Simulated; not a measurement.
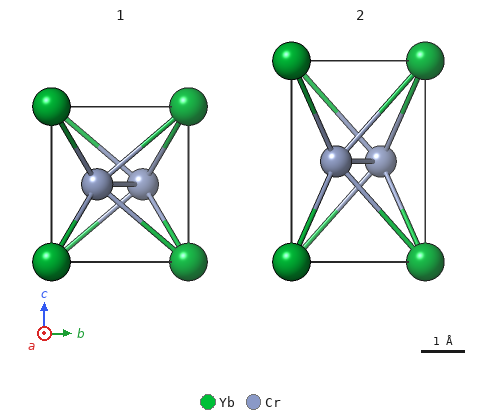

Two geometries of crystalline YbCr2 (a generated structure, set up in P6/mmm) (coarse preliminary run), drawn at one scale. One is the start of a relaxation, the other its converged end. A ball-and-stick model of the cell of the calculation, seen along the a axis.

Computed with DFT PBE, scalar-relativistic, plane waves, PAW. Set-up: plane-wave cutoff 420 eV; k-point mesh 6 × 6 × 6; occupations gaussian; smearing width 0.1 eV; collinear spin; cell and atoms relaxed; force threshold 0.04 eV/Å; at most 70 steps.

Which of the two is the end point?

Structure 2 is the relaxed one. No atom moves by more than 0.005 Å relative to the cell. The volume changes by +23.5 %, with a = b 3.758 → 3.672 Å (−2.3 %), c 3.693 → 4.779 Å (+29.4 %). Among the contacts that change: Cr–Yb 2.849 → 3.194 Å, Cr–Cr 2.169 → 2.120 Å. The space group stays P6/mmm (No. 191). Over 9 accepted moves (11 points after the start) the energy falls by 283 meV per atom. All forces vanish by symmetry, so only the cell relaxes. Pressure: 21.64 GPa at the start and −0.07 GPa at the end. The SCF was repeated twice at an unchanged geometry on a basis and grid sized afresh for the cell, which shifted the energy by 29.1 meV per atom at most. The program noted that the starting moments weren't kept. The run may lie on a higher electronic state than the lowest, so the end point isn't shown to be the ground-state structure.

Limits of the set-up: 4f states are treated without a Hubbard U.

Timing: the PBE cell relaxation behind this (3 atoms in its input) took 3 min of wall time on one thread of Intel Xeon at 2.7 GHz, with a peak memory of 0.44 GiB. Command: `dft run input.yaml --threads 1 --pin off --max-ram 2560MiB --backend cpu --events-out ev --progress --plain --runs-dir out`. The host was shared with other jobs. The program was a development build.
